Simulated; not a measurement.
# Layer-resolved density of states of six layers of 2H-MoTe₂

The density of states of six layers of 2H-MoTe₂, projected onto the atoms of each layer (PBE-D3(BJ), 18 × 18 k-points in the plane). Symbols along the top name the layers, the dashed line is the valence edge. The brightest or darkest 1 % of values share one colour.

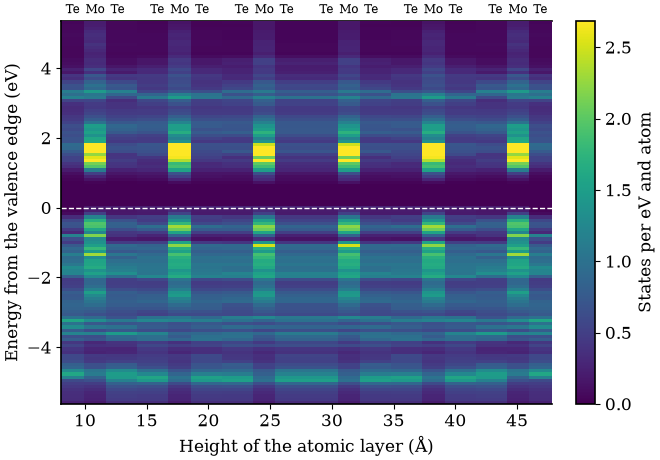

On this mesh of k-points the gap is 0.65 eV, and no layer has states in it. In the top 1 eV of the valence band the Mo layers at 10.8 and 45.1 Å have the most states per atom (1.27 per eV), in the lowest 1 eV of the conduction band six of the Mo layers (1.55). Spin–orbit coupling is left out.

Values given without a source come from calculations.

Cost of the run (SCF, bands and DOS, PBE-D3(BJ), Te2Mo, 18 atoms, k-mesh 18×18×1, cutoff 420 eV): 6.8 min of wall time on 4 threads of Arm Neoverse V1, shared host.
